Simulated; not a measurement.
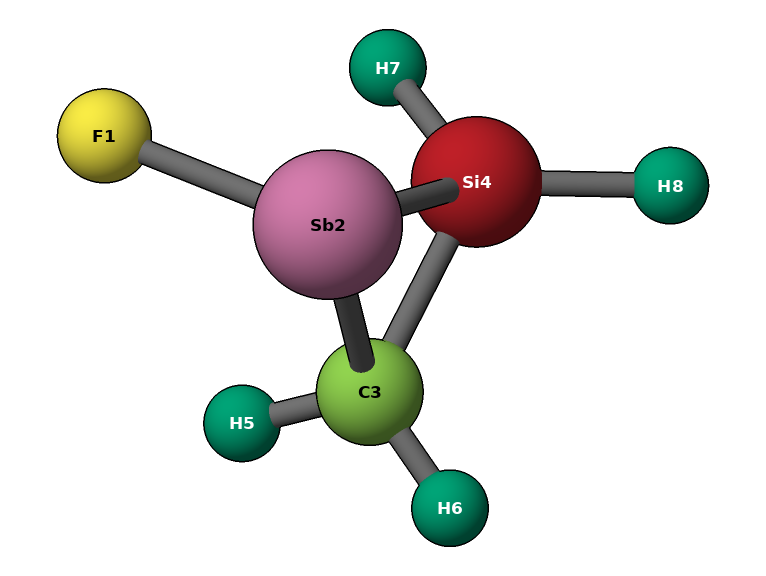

The questions are on Mulliken charges. Computed geometry: PBE-D4/def2-SVP optimisation. No frequency run is at hand to confirm it as a minimum. Method: RKS PBE-D4/def2-SVP, core potentials on Sb.

Q: Which atom carries the highest charge (most positive or least negative)?

A: Sb2 (0.47 e).

Q: And the lowest?

A: F1, C3 (−0.40 e).

List the Mulliken charges.

| atom | value (e) |
| --- | --- |
| F1 | −0.40 |
| Sb2 | 0.47 |
| C3 | −0.40 |
| Si4 | 0.16 |
| H5 | 0.11 |
| H6 | 0.09 |
| H7 | −0.01 |
| H8 | −0.03 |

Mulliken values depend strongly on the basis set and can even reverse the polarity of a bond.

The run behind this (8 atoms in its input) took 38 s of wall time on 4 threads (processor not recorded). The program was a development build.
